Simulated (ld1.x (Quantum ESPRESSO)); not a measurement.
**Run report: P, pseudopotential generation**

Phosphorus (P, Z = 15), core [Ne], reference valence 3s2 3p1.5 (an ion of charge +1.5), valence charge 5. Computed at this level: ultrasoft potential, PBE, non-relativistic, made with ld1.x (Quantum ESPRESSO) 7.5.

### Input
```
 &input
   title='P', zed=15., rel=0, dft='PBE', iswitch=3,
   config='[Ne] 3s2 3p1.5',
   nld=2, rlderiv=1.95, eminld=-4.0, emaxld=5.0, deld=0.02
 /
 &inputp
   pseudotype=3, tm=.true., lloc=-2, rcloc=1.65,
   nlcc=.true., new_core_ps=.true.,
   file_pseudopw='P.UPF', file_wfcaegen='ae.wfc', file_wfcncgen='nc.wfc', file_beta='beta', file_chi='chi', file_wfcusgen='us.wfc'
 /
4
3S  1  0   2.00   0.00  1.20  1.30  0.0
3S  1  0   0.00  -1.70  1.20  1.30  0.0
3P  2  1   1.50   0.00  1.50  1.80  0.0
3P  2  1   0.00   2.30  1.50  1.80  0.0
 &test
   configts(1)='3s2 3p1.5'
 /
```

### Input of the test run
```
 &input
   title='P', zed=15., rel=0, dft='PBE', iswitch=2,
   config='[Ne] 3s2 3p1.5'
 /
 &test
   file_pseudo='P.UPF', nconf=8,
   configts(1)='3s2 3p1.5',
   configts(2)='3s2 3p3',
   configts(3)='3s2 3p2',
   configts(4)='3s2 3p1',
   configts(5)='3s2 3p0',
   configts(6)='3s1 3p3',
   configts(7)='3s2 3p3.3',
   configts(8)='3s1 3p4'
 /
```

Hardware: 1 CPU thread, shared host.

Command:
```bash
ld1.x < P.in > P.out
```

### Output
```
     Program LD1 v.7.5
     --------------------------- All-electron run ----------------------------

     P

     atomic number is 15.00
     dft =PBE   lsd =0 sic =0 latt =0  beta=0.20 tr2=1.0E-14
     Exchange-correlation= PBE
                           (   1   4   3   4   0   0   0)
     mesh =1147 r(mesh) = 101.18493 a.u. xmin = -7.00 dx = 0.01250
     1 Ry =  13.60569312 eV

     n l     nl                  e(Ry)          e(Ha)          e(eV)
     1 0     1S 1( 2.00)      -153.9826       -76.9913     -2095.0401
     2 0     2S 1( 2.00)       -13.9562        -6.9781      -189.8832
     2 1     2P 1( 6.00)       -10.3904        -5.1952      -141.3690
     3 0     3S 1( 2.00)        -2.0867        -1.0434       -28.3912
     3 1     3P 1( 1.50)        -1.4046        -0.7023       -19.1107

     final scf error:  7.4E-15 reached in  25 iterations

     Etot =    -680.767895 Ry,    -340.383947 Ha,   -9262.319067 eV

     Ekin =     679.886936 Ry,     339.943468 Ha,    9250.333016 eV
     Encl =   -1605.040582 Ry,    -802.520291 Ha,  -21837.689606 eV
     Eh   =     289.363760 Ry,     144.681880 Ha,    3936.994517 eV
     Exc  =     -44.978009 Ry,     -22.489005 Ha,    -611.956994 eV

     normalization and overlap integrals

     s(1S/1S) =  1.000000  <r> =   0.1040  <r2> =    0.0145  r(max) =   0.0684
     s(2S/2S) =  1.000000  <r> =   0.5213  <r2> =    0.3239  r(max) =   0.4187
     s(2P/2P) =  1.000000  <r> =   0.4852  <r2> =    0.2953  r(max) =   0.3559
     s(3S/3S) =  1.000000  <r> =   1.7862  <r2> =    3.6681  r(max) =   1.5364
     s(3P/3P) =  1.000000  <r> =   2.0488  <r2> =    4.8986  r(max) =   1.7194

     ------------------------ End of All-electron run ------------------------

     --------------------- Generating US pseudopotential ---------------------

      Generating local potential from pseudized AE potential:
      Matching radius rcloc =   1.6500
      Enforcing V''(0)=0 (lloc=-2)

      Local pseudo, rcloc= 1.636 Estimated cut-off energy=    10.83 Ry

      Computing core charge for nlcc:

       r > 0.99 : true rho core
      Core charge pseudized with two Bessel functions
      Integrated core pseudo-charge :   4.51

      Wfc   3S  rcut= 1.212  Using Troullier-Martins method
      Wfc-us  3S rcutus= 1.306  Estimated cut-off energy=    24.44 Ry

      Wfc   3S  rcut= 1.212  Using Troullier-Martins method
      Wfc-us  3S rcutus= 1.306  Estimated cut-off energy=    24.89 Ry

      Wfc   3P  rcut= 1.517  Using Troullier-Martins method
      Wfc-us  3P rcutus= 1.808  Estimated cut-off energy=    23.13 Ry

      Wfc   3P  rcut= 1.517  Using Troullier-Martins method
      Wfc-us  3P rcutus= 1.808  Estimated cut-off energy=    37.16 Ry

     ------------------- End of pseudopotential generation -------------------

     --------------------------- All-electron run ----------------------------

     P

     atomic number is 15.00
     dft =PBE   lsd =0 sic =0 latt =0  beta=0.20 tr2=1.0E-14
     Exchange-correlation= PBE
                           (   1   4   3   4   0   0   0)
     mesh =1147 r(mesh) = 101.18493 a.u. xmin = -7.00 dx = 0.01250
     1 Ry =  13.60569312 eV

     n l     nl                  e(Ry)          e(Ha)          e(eV)
     1 0     1S 1( 2.00)      -153.9826       -76.9913     -2095.0401
     2 0     2S 1( 2.00)       -13.9562        -6.9781      -189.8832
     2 1     2P 1( 6.00)       -10.3904        -5.1952      -141.3690
     3 0     3S 1( 2.00)        -2.0867        -1.0434       -28.3912
     3 1     3P 1( 1.50)        -1.4046        -0.7023       -19.1107

     final scf error:  7.4E-15 reached in  25 iterations

     Etot =    -680.767895 Ry,    -340.383947 Ha,   -9262.319067 eV

     Ekin =     679.886936 Ry,     339.943468 Ha,    9250.333016 eV
     Encl =   -1605.040582 Ry,    -802.520291 Ha,  -21837.689606 eV
     Eh   =     289.363760 Ry,     144.681880 Ha,    3936.994517 eV
     Exc  =     -44.978009 Ry,     -22.489005 Ha,    -611.956994 eV

     normalization and overlap integrals

     s(1S/1S) =  1.000000  <r> =   0.1040  <r2> =    0.0145  r(max) =   0.0684
     s(2S/2S) =  1.000000  <r> =   0.5213  <r2> =    0.3239  r(max) =   0.4187
     s(2P/2P) =  1.000000  <r> =   0.4852  <r2> =    0.2953  r(max) =   0.3559
     s(3S/3S) =  1.000000  <r> =   1.7862  <r2> =    3.6681  r(max) =   1.5364
     s(3P/3P) =  1.000000  <r> =   2.0488  <r2> =    4.8986  r(max) =   1.7194

     ------------------------ End of All-electron run ------------------------

     Computing logarithmic derivative in   1.96054
     Computing logarithmic derivative in   1.96054
     Computing the partial wave expansion
     R is outside the sphere for l=    0 j= 0.00
     R is outside the sphere for l=    0 j= 0.00
     R is outside the sphere for l=    1 j= 0.00
     R is outside the sphere for l=    1 j= 0.00

     ---------------------- Testing the pseudopotential ----------------------

     P

     atomic number is 15.00   valence charge is  5.00
     dft =PBE   lsd =0 sic =0 latt =0  beta=0.20 tr2=1.0E-14
     mesh =1147 r(mesh) = 101.18493 xmin = -7.00 dx = 0.01250

     n l     nl             e AE (Ry)        e PS (Ry)    De AE-PS (Ry)
     1 0     3S   1( 2.00)       -2.08671       -2.08671        0.00000
     2 1     3P   1( 1.50)       -1.40461       -1.40461        0.00000

     eps = 8.9E-25  iter =  1

     Etot =    -680.767895 Ry,    -340.383947 Ha,   -9262.319067 eV
     Etotps =   -20.324915 Ry,     -10.162457 Ha,    -276.534555 eV

     Ekin =       3.937215 Ry,       1.968607 Ha,      53.568534 eV
     Encl =     -19.882978 Ry,      -9.941489 Ha,    -270.521701 eV
     Ehrt =       5.798199 Ry,       2.899100 Ha,      78.888519 eV
     Ecxc =     -11.224701 Ry,      -5.612351 Ha,    -152.719841 eV
     (Ecc =      -8.766539 Ry,      -4.383270 Ha,    -119.274841 eV)
     Epseu=       1.047351 Ry,       0.523675 Ha,      14.249934 eV

     ---------------------- End of pseudopotential test ----------------------
```

### Output of the test run (extracts)
```
     ---------------------- Testing the pseudopotential ----------------------

     P

     atomic number is 15.00   valence charge is  5.00
     dft =PBE   lsd =0 sic =0 latt =0  beta=0.20 tr2=1.0E-14
     mesh =1147 r(mesh) = 101.18493 xmin = -7.00 dx = 0.01250

     n l     nl             e AE (Ry)        e PS (Ry)    De AE-PS (Ry)
     1 0     3S   1( 2.00)       -2.08671       -2.08671       -0.00000
     2 1     3P   1( 1.50)       -1.40461       -1.40461       -0.00000

     eps = 1.5E-18  iter =  1

     Etot =    -680.767895 Ry,    -340.383948 Ha,   -9262.319068 eV
     Etotps =   -20.324915 Ry,     -10.162457 Ha,    -276.534555 eV

     Ekin =       3.937215 Ry,       1.968607 Ha,      53.568534 eV
     Encl =     -19.882978 Ry,      -9.941489 Ha,    -270.521701 eV
     Ehrt =       5.798199 Ry,       2.899100 Ha,      78.888519 eV
     Ecxc =     -11.224701 Ry,      -5.612351 Ha,    -152.719841 eV
     (Ecc =      -8.766539 Ry,      -4.383270 Ha,    -119.274841 eV)
     Epseu=       1.047351 Ry,       0.523675 Ha,      14.249934 eV

     ---------------------- End of pseudopotential test ----------------------

     ---------------------- Testing the pseudopotential ----------------------

     P

     atomic number is 15.00   valence charge is  5.00
     dft =PBE   lsd =0 sic =0 latt =0  beta=0.20 tr2=1.0E-14
     mesh =1147 r(mesh) = 101.18493 xmin = -7.00 dx = 0.01250

     n l     nl             e AE (Ry)        e PS (Ry)    De AE-PS (Ry)
     1 0     3S   1( 2.00)       -1.02128       -1.02151        0.00023
     2 1     3P   1( 3.00)       -0.40553       -0.40577        0.00023

     eps = 8.7E-15  iter =  9

     Etot =    -682.095522 Ry,    -341.047761 Ha,   -9280.382358 eV
     Etotps =   -21.652885 Ry,     -10.826443 Ha,    -294.602514 eV
     dEtot_ae =      -1.327627 Ry
     dEtot_ps =      -1.327971 Ry,   Delta E=       0.000343 Ry

     Ekin =       4.965915 Ry,       2.482958 Ha,      67.564717 eV
     Encl =     -25.918462 Ry,     -12.959231 Ha,    -352.638641 eV
     Ehrt =      10.396043 Ry,       5.198021 Ha,     141.445366 eV
     Ecxc =     -12.069677 Ry,      -6.034838 Ha,    -164.216315 eV
     (Ecc =      -8.766539 Ry,      -4.383270 Ha,    -119.274841 eV)
     Epseu=       0.973295 Ry,       0.486648 Ha,      13.242359 eV

     ---------------------- End of pseudopotential test ----------------------

     ---------------------- Testing the pseudopotential ----------------------

     P

     atomic number is 15.00   valence charge is  5.00
     dft =PBE   lsd =0 sic =0 latt =0  beta=0.20 tr2=1.0E-14
     mesh =1147 r(mesh) = 101.18493 xmin = -7.00 dx = 0.01250

     n l     nl             e AE (Ry)        e PS (Ry)    De AE-PS (Ry)
     1 0     3S   1( 2.00)       -1.70559       -1.70579        0.00021
     2 1     3P   1( 2.00)       -1.04566       -1.04590        0.00024

     eps = 6.3E-15  iter =  9

     Etot =    -681.379515 Ry,    -340.689758 Ha,   -9270.640584 eV
     Etotps =   -20.936604 Ry,     -10.468302 Ha,    -284.857009 eV
     dEtot_ae =      -0.611620 Ry
     dEtot_ps =      -0.611689 Ry,   Delta E=       0.000069 Ry

     Ekin =       4.383287 Ry,       2.191643 Ha,      59.637653 eV
     Encl =     -22.084376 Ry,     -11.042188 Ha,    -300.473249 eV
     Ehrt =       7.275893 Ry,       3.637947 Ha,      98.993574 eV
     Ecxc =     -11.530753 Ry,      -5.765377 Ha,    -156.883890 eV
     (Ecc =      -8.766539 Ry,      -4.383270 Ha,    -119.274841 eV)
     Epseu=       1.019346 Ry,       0.509673 Ha,      13.868904 eV

     ---------------------- End of pseudopotential test ----------------------

     ---------------------- Testing the pseudopotential ----------------------

     P

     atomic number is 15.00   valence charge is  5.00
     dft =PBE   lsd =0 sic =0 latt =0  beta=0.20 tr2=1.0E-14
     mesh =1147 r(mesh) = 101.18493 xmin = -7.00 dx = 0.01250

     n l     nl             e AE (Ry)        e PS (Ry)    De AE-PS (Ry)
     1 0     3S   1( 2.00)       -2.48884       -2.48844       -0.00040
     2 1     3P   1( 1.00)       -1.78494       -1.78446       -0.00048

     eps = 6.2E-15  iter =  7

     Etot =    -679.971336 Ry,    -339.985668 Ha,   -9251.481330 eV
     Etotps =   -19.528465 Ry,      -9.764233 Ha,    -265.698308 eV
     dEtot_ae =       0.796559 Ry
     dEtot_ps =       0.796449 Ry,   Delta E=       0.000110 Ry

     Ekin =       3.384356 Ry,       1.692178 Ha,      46.046509 eV
     Encl =     -17.518932 Ry,      -8.759466 Ha,    -238.357206 eV
     Ehrt =       4.428765 Ry,       2.214382 Ha,      60.256414 eV
     Ecxc =     -10.901951 Ry,      -5.450976 Ha,    -148.328605 eV
     (Ecc =      -8.766539 Ry,      -4.383270 Ha,    -119.274841 eV)
     Epseu=       1.079297 Ry,       0.539648 Ha,      14.684579 eV

     ---------------------- End of pseudopotential test ----------------------

     ---------------------- Testing the pseudopotential ----------------------

     P

     atomic number is 15.00   valence charge is  5.00
     dft =PBE   lsd =0 sic =0 latt =0  beta=0.20 tr2=1.0E-14
     mesh =1147 r(mesh) = 101.18493 xmin = -7.00 dx = 0.01250

     n l     nl             e AE (Ry)        e PS (Ry)    De AE-PS (Ry)
     1 0     3S   1( 2.00)       -3.34445       -3.34254       -0.00191
     2 1     3P   1( 0.00)       -2.59869       -2.59630       -0.00239

     eps = 3.7E-15  iter =  6

     Etot =    -677.784790 Ry,    -338.892395 Ha,   -9221.731854 eV
     Etotps =   -17.343241 Ry,      -8.671621 Ha,    -235.966817 eV
     dEtot_ae =       2.983105 Ry
     dEtot_ps =       2.981674 Ry,   Delta E=       0.001431 Ry

     Ekin =       1.943233 Ry,       0.971617 Ha,      26.439037 eV
     Encl =     -12.356421 Ry,      -6.178210 Ha,    -168.117672 eV
     Ehrt =       2.135154 Ry,       1.067577 Ha,      29.050252 eV
     Ecxc =     -10.226134 Ry,      -5.113067 Ha,    -139.133638 eV
     (Ecc =      -8.766539 Ry,      -4.383270 Ha,    -119.274841 eV)
     Epseu=       1.160926 Ry,       0.580463 Ha,      15.795204 eV

     ---------------------- End of pseudopotential test ----------------------

     ---------------------- Testing the pseudopotential ----------------------

     P

     atomic number is 15.00   valence charge is  5.00
     dft =PBE   lsd =0 sic =0 latt =0  beta=0.20 tr2=1.0E-14
     mesh =1147 r(mesh) = 101.18493 xmin = -7.00 dx = 0.01250

     n l     nl             e AE (Ry)        e PS (Ry)    De AE-PS (Ry)
     1 0     3S   1( 1.00)       -1.75543       -1.75605        0.00061
     2 1     3P   1( 3.00)       -1.08876       -1.08904        0.00028

     eps = 4.6E-16  iter =  7

     Etot =    -680.716156 Ry,    -340.358078 Ha,   -9261.615121 eV
     Etotps =   -20.273090 Ry,     -10.136545 Ha,    -275.829446 eV
     dEtot_ae =       0.051739 Ry
     dEtot_ps =       0.051825 Ry,   Delta E=      -0.000085 Ry

     Ekin =       5.083054 Ry,       2.541527 Ha,      69.158472 eV
     Encl =     -21.629326 Ry,     -10.814663 Ha,    -294.281976 eV
     Ehrt =       7.078162 Ry,       3.539081 Ha,      96.303304 eV
     Ecxc =     -11.436343 Ry,      -5.718171 Ha,    -155.599371 eV
     (Ecc =      -8.766539 Ry,      -4.383270 Ha,    -119.274841 eV)
     Epseu=       0.631363 Ry,       0.315681 Ha,       8.590125 eV

     ---------------------- End of pseudopotential test ----------------------

     ---------------------- Testing the pseudopotential ----------------------

     P

     atomic number is 15.00   valence charge is  5.00
     dft =PBE   lsd =0 sic =0 latt =0  beta=0.20 tr2=1.0E-14
     mesh =1147 r(mesh) = 101.18493 xmin = -7.00 dx = 0.01250

     n l     nl             e AE (Ry)        e PS (Ry)    De AE-PS (Ry)
     1 0     3S   1( 2.00)       -0.84180       -0.84198        0.00018
     2 1     3P   1( 3.30)       -0.23863       -0.23880        0.00016

     eps = 6.9E-15  iter =  8

     Etot =    -682.191802 Ry,    -341.095901 Ha,   -9281.692309 eV
     Etotps =   -21.749225 Ry,     -10.874612 Ha,    -295.913277 eV
     dEtot_ae =      -1.423907 Ry
     dEtot_ps =      -1.424310 Ry,   Delta E=       0.000403 Ry

     Ekin =       5.061983 Ry,       2.530991 Ha,      68.871783 eV
     Encl =     -26.890625 Ry,     -13.445313 Ha,    -365.865596 eV
     Ehrt =      11.321876 Ry,       5.660938 Ha,     154.041967 eV
     Ecxc =     -12.204907 Ry,      -6.102453 Ha,    -166.056213 eV
     (Ecc =      -8.766539 Ry,      -4.383270 Ha,    -119.274841 eV)
     Epseu=       0.962449 Ry,       0.481224 Ha,      13.094783 eV

     ---------------------- End of pseudopotential test ----------------------

     ---------------------- Testing the pseudopotential ----------------------

     P

     atomic number is 15.00   valence charge is  5.00
     dft =PBE   lsd =0 sic =0 latt =0  beta=0.20 tr2=1.0E-14
     mesh =1147 r(mesh) = 101.18493 xmin = -7.00 dx = 0.01250

     n l     nl             e AE (Ry)        e PS (Ry)    De AE-PS (Ry)
     1 0     3S   1( 1.00)       -1.07231       -1.07283        0.00052
     2 1     3P   1( 4.00)       -0.44656       -0.44675        0.00019

     eps = 5.0E-15  iter =  7

     Etot =    -681.474659 Ry,    -340.737329 Ha,   -9271.935075 eV
     Etotps =   -21.031856 Ry,     -10.515928 Ha,    -286.152985 eV
     dEtot_ae =      -0.706764 Ry
     dEtot_ps =      -0.706942 Ry,   Delta E=       0.000178 Ry

     Ekin =       5.602608 Ry,       2.801304 Ha,      76.227368 eV
     Encl =     -25.443373 Ry,     -12.721686 Ha,    -346.174721 eV
     Ehrt =      10.160699 Ry,       5.080349 Ha,     138.243349 eV
     Ecxc =     -11.976551 Ry,      -5.988275 Ha,    -162.949275 eV
     (Ecc =      -8.766539 Ry,      -4.383270 Ha,    -119.274841 eV)
     Epseu=       0.624760 Ry,       0.312380 Ha,       8.500294 eV

     ---------------------- End of pseudopotential test ----------------------
```

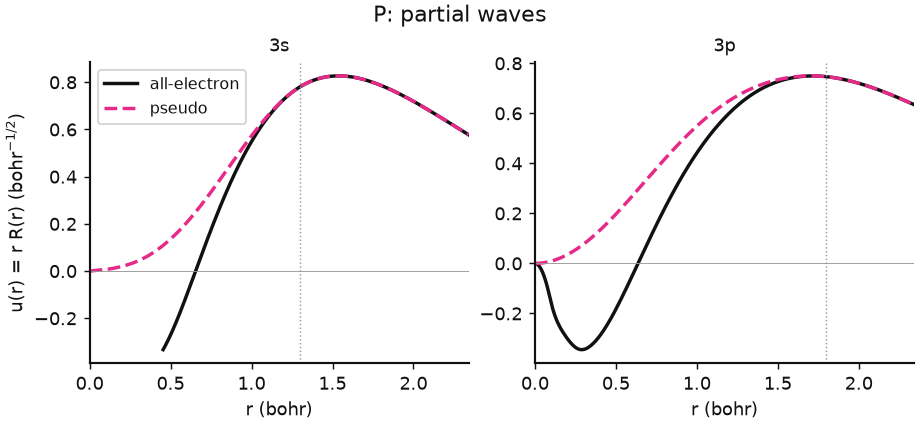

Fig. 1: Partial waves u(r) = r R(r), all-electron (solid) and pseudo (dashed). Dotted lines mark the matching radii. The innermost oscillations of some all-electron curves aren't drawn. Pseudo-waves: 3s has no node; 3p has no node.

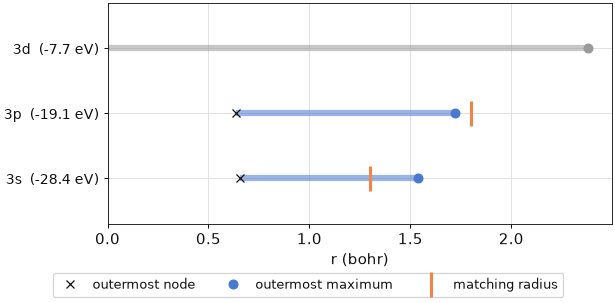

Fig. 2: Outer shells of the all-electron reference atom: each bar runs from the outermost node (or the nucleus) to the outermost maximum of u(r); the tick is the radius chosen for the pseudo-wave. Shells without a tick have no pseudo-wave of their own. Levels, nodes and maxima are from ld1.x, non-relativistic.

- Radii against the shells: 3s: 1.30 bohr, between node and maximum; 3p: 1.80 bohr, outside the maximum.

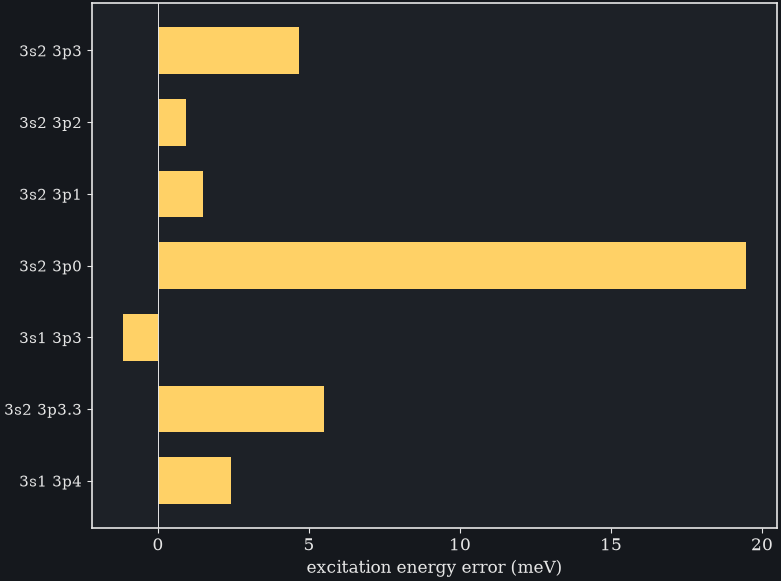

Fig. 3: Errors, all-electron minus pseudo, of the energies of valence configurations relative to the unpolarised reference 3s2 3p1.5.

- Worst configuration: 3s2 3p0 (charge +3): the error is +19 meV on an all-electron energy of +40.59 eV relative to the reference, or 0.048 %.
- Configurations within 10 meV and within 50 meV: 6 and 7 of 7. The potential isn't sound: its ghost test gives ghost state below the valence levels: s at -479.2 eV.

### Results in brief

- outcome: generated, with a ghost state
- cutoffs needed: 21 Ry and 35 Ry (the cutoffs, on a coarse ladder, from which the occupation-weighted sum of valence levels, in a spherical-Bessel basis at the reference potential, stays within 10 and 1 mRy of its value at 400 Ry); ghost states and empty shells don't enter this sum
- ghost test: ghost state below the valence levels: s at -479.2 eV (spherical-Bessel basis up to 400 Ry, 20 bohr box)
- largest excitation error: +19 meV (all-electron minus pseudo) for 3s2 3p0, out of 7 test configurations
- lowest eigenvalue of the overlap operator S in a Bessel basis (separate test): 0.29 (s channel)
- range over which the phases arctan(r u′/u) at the test radius agree within 0.05 rad (a looser test near the poles than one of phase shifts): s: up to about 4.9 Ry; p: over the whole range computed
- wall time: 1.4 s

### Notes

The potential has a bound ghost state, so it can't be used as it stands.
